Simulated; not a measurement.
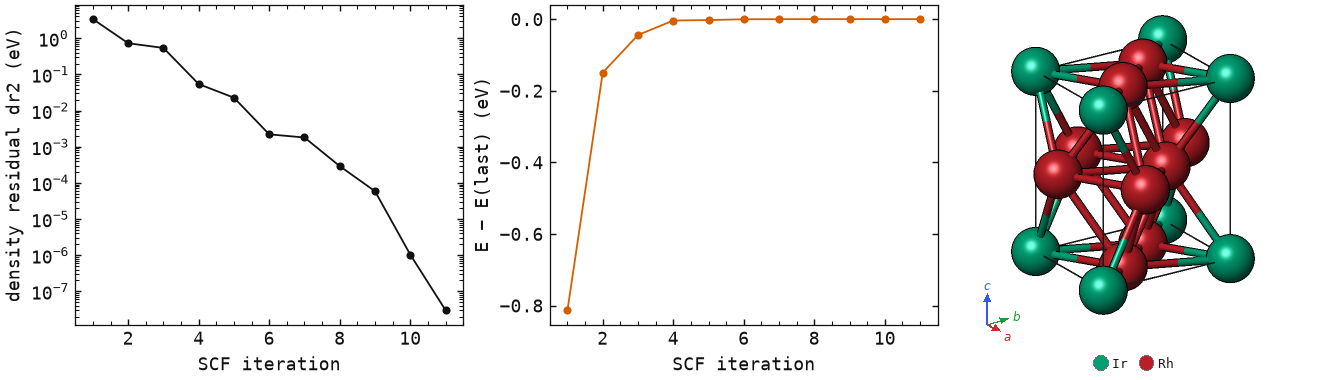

Beside the plot: the structure in its conventional cell.

The plot shows the SCF iterations of a calculation: density residual dr2, Harris–Foulkes energy less its last value. The starting density is a sum of atomic densities corrected by a trained network.

IrRh₅ (6 atoms in the cell), run with an electronic-structure code.

```
crystal:
  lattice:
    - [4.7217881812, 0.0, 0.0]
    - [-2.3608940906, 4.0891885162, 0.0]
    - [0.0, 0.0, 4.4008209]
  atoms:
    - { symbol: Ir, position: [0.0, 0.0, 0.0] }
    - { symbol: Rh, position: [0.6666666667, 0.3333333333, 0.0] }
    - { symbol: Rh, position: [0.3333333333, 0.6666666667, 0.0] }
    - { symbol: Rh, position: [0.330804, 0.0, 0.5] }
    - { symbol: Rh, position: [0.0, 0.330804, 0.5] }
    - { symbol: Rh, position: [0.669196, 0.669196, 0.5] }
basis:
  ecutwfc: 420
kpoints:
  mp_grid: { grid: [1, 1, 1] }
hamiltonian:
  xc: pbe
scf:
  occupations: { method: gaussian, width: 0.1 }
  max_iter: 100
output:
  forces: true
  eigenvalues: true
  stress: true
```

Launched with:
```bash
dft run input.yaml --threads 4 --pin off --max-ram 8192MiB --backend cpu --events-out ev --progress --plain --runs-dir out
```

> Did the calculation converge?

Converged, in 11 iterations. The residual falls at every step.

> Read the residual at the first and at the last step drawn.

It starts near 3 and ends near 3 × 10⁻⁸ eV.

> Is anything amiss with this input?

The input holds a fault (one k-point for a small cell). The SCF closed all the same, which doesn't make the results meaningful for the real system.

Timing: the run behind this (6 atoms in its input) took 0.35 s of wall time on 4 threads of Intel Xeon Gold 6455B (Sapphire Rapids), with a peak memory of 0.35 GiB. The host was shared, so the time is rough. The program was a development build.
